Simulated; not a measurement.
H₄O₂Si···H₂S

Input

```
crystal:
  periodic: [false, false, false]
  atoms:
    - { symbol: Si, position_ang: [-0.0742, -0.6792, -0.5338] }
    - { symbol: S, position_ang: [1.3124, -0.6788, 1.5778] }
    - { symbol: H, position_ang: [1.1068, -1.2216, -1.1852] }
    - { symbol: H, position_ang: [-1.0854, -1.5841, -0.0348] }
    - { symbol: O, position_ang: [-0.4434, 0.235, -1.8274] }
    - { symbol: H, position_ang: [-0.078, 0.4483, 1.5956] }
    - { symbol: O, position_ang: [-0.907, 0.7706, 0.6859] }
    - { symbol: H, position_ang: [2.1459, 0.2619, 1.1477] }
    - { symbol: H, position_ang: [-1.2345, 0.7661, -1.8709] }
    - { symbol: H, position_ang: [-0.7428, 1.6817, 0.4452] }
magnetization:
  spin_polarized: true
basis:
  gaussian: { orbitals: def2-SVP }
hamiltonian:
  xc: pbe0
  dispersion: d4
relax:
  f_tol: 0.15
  max_steps: 25
  restrain:
    - { distance: [0, 6], at: 1.77, k: 30.0 }
    - { distance: [5, 1], at: 1.36, k: 30.0 }
    - { distance: [0, 1], at: 3.46, k: 30.0 }
    - { distance: [5, 6], at: 2.27, k: 30.0 }
output:
  orbitals: {}
```

Run with:

```sh
dft run input.yaml --threads 2 --pin off --max-ram 3072MiB --backend cpu --events-out ev --progress --plain --runs-dir out
```

The fields are those of the run's last geometry, not of the input's.

Not at a stationary point (largest force 1.3 eV/Å).

The calculation used an electronic-structure code, UKS PBE0-D4/def2-SVP.

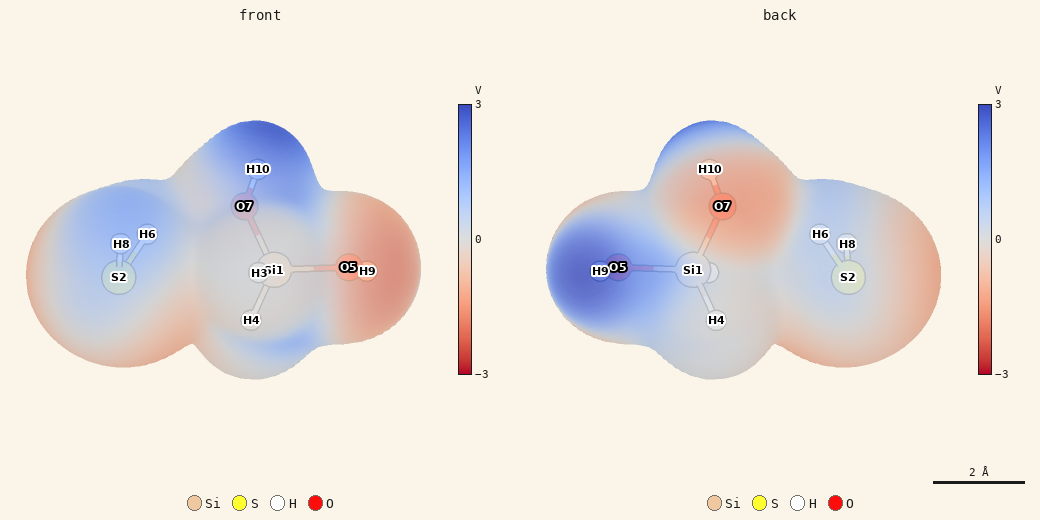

Figure 1. The electrostatic potential painted on the density surface at 0.002 e/bohr³, seen from the front and from behind; the colour scale runs from red (negative) to blue (positive).

Describe the electrostatic potential map.

The most negative region (about −1.4 V) lies over O5, the most positive (about +2.6 V) over H9 and H10. O5 is the likeliest acceptor of a hydrogen bond.

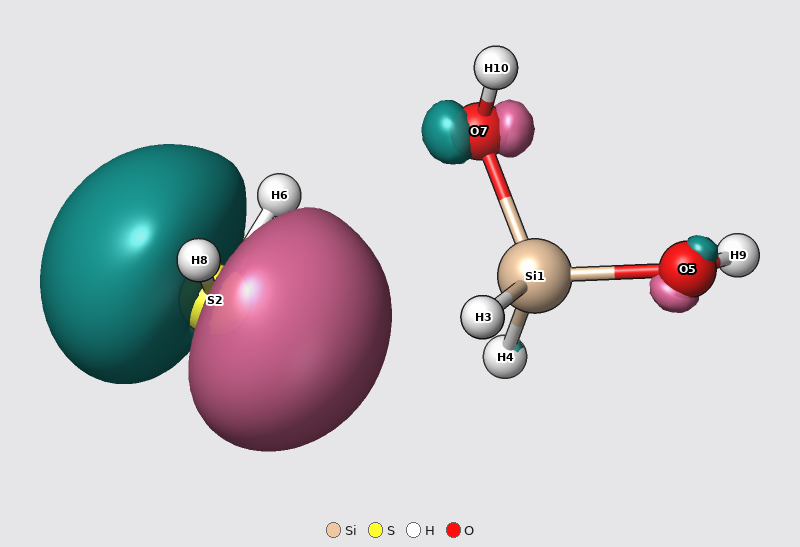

Figure 2. The HOMO at ±0.1 Å⁻³ᐟ² (teal and pink are the two phases), seen across its widest extent.

Where does this orbital lie, and at what energy?

By Hirshfeld shares it lies mainly on S2 (about 85 %); largely a lone pair of S2. Its energy is −7.15 eV.

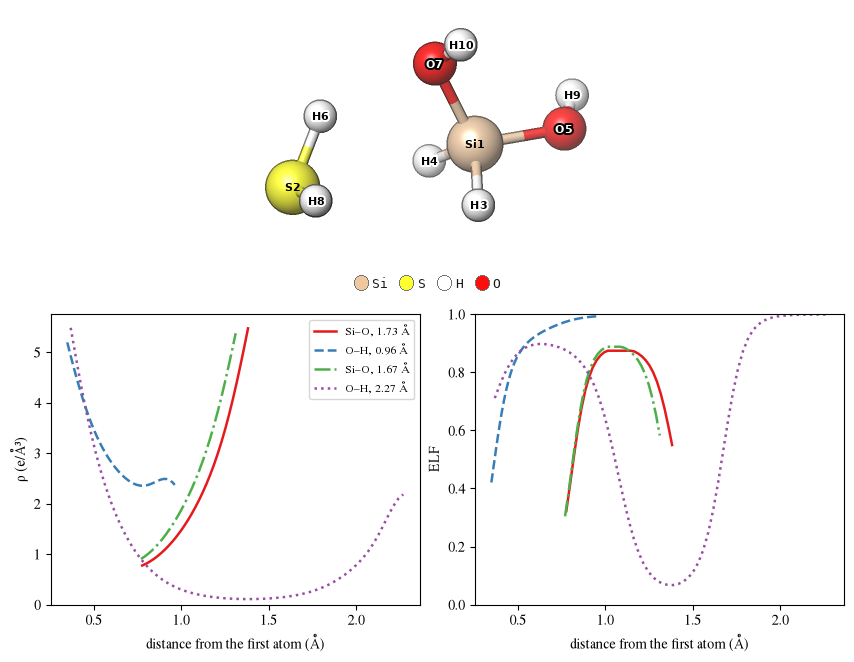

Figure 3. Total electron density and ELF along straight lines between neighbouring atoms. The curves leave out the atomic cores. The structure is drawn too.

What can be read from the curves?

Si–O (1.73 Å): the density is about 0.96 e/Å³ at the midpoint; the ELF peaks at about 0.85 between the atoms: a shared but strongly polarised pair.
O–H (0.96 Å): ρ at the midpoint is about 3.6 e/Å³; the ELF climbs to about 1 towards the hydrogen, as it does in any bond to H (an ordinary covalent bond to hydrogen).
Si–O (1.67 Å): ρ is about 1.1 e/Å³ halfway; the ELF peaks at about 0.90 between the atoms; a polar covalent bond.
O7···H6 (2.27 Å): the density falls to about 0.11 e/Å³ on the way; the ELF dips to about 0.05 between them.

The PBE0-D4/def2-SVP relaxation behind this (10 atoms in its input) took 32 s of wall time on 2 threads of Intel Xeon Platinum 8488C (Sapphire Rapids), with a peak memory of 0.29 GiB. The host was shared, and the program was a development build.
